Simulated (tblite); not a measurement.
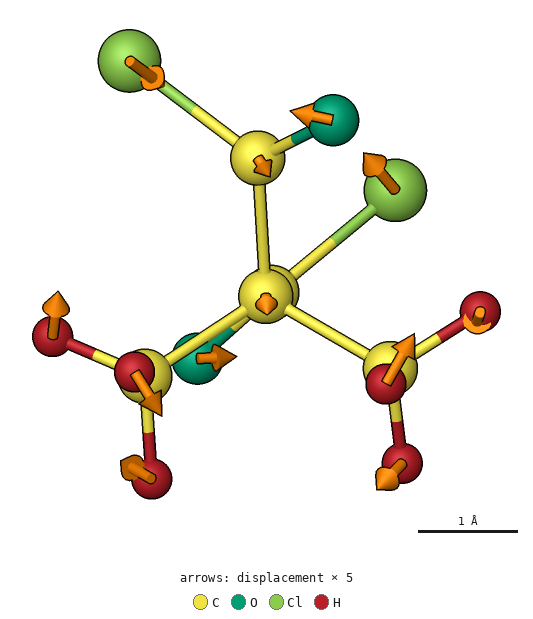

This is a relaxation of C₅H₆Cl₂O₂. The starting structure is drawn; orange arrows show the displacements, magnified 5 times. The two geometries are superimposed by the best rigid fit.

The picture is a ball-and-stick view, seen at a tilt.

All numbers below come from GFN2-xTB geometry optimisation, gas phase in tblite 0.8.0. 

### What did the optimiser do to the structure, and how much energy did it gain?

The largest move after the best rigid fit is that of a Cl atom, 0.14 Å. By element the largest moves are Cl 0.14 Å, H 0.13 Å, O 0.09 Å, C 0.06 Å. Near-neighbour distances that change, for instance: C–O 1.242 → 1.182 Å, C–O 1.221 → 1.182 Å, C–Cl 1.743 → 1.764 Å, C–C 1.552 → 1.535 Å. Among the angles between lasting bonds that change: C–C–O 122.4° → 127.6°, C–C–C 106.8° → 110.9°, O–C–Cl 124.4° → 120.7°. The energy falls by 0.300 eV in 47 geometry steps.
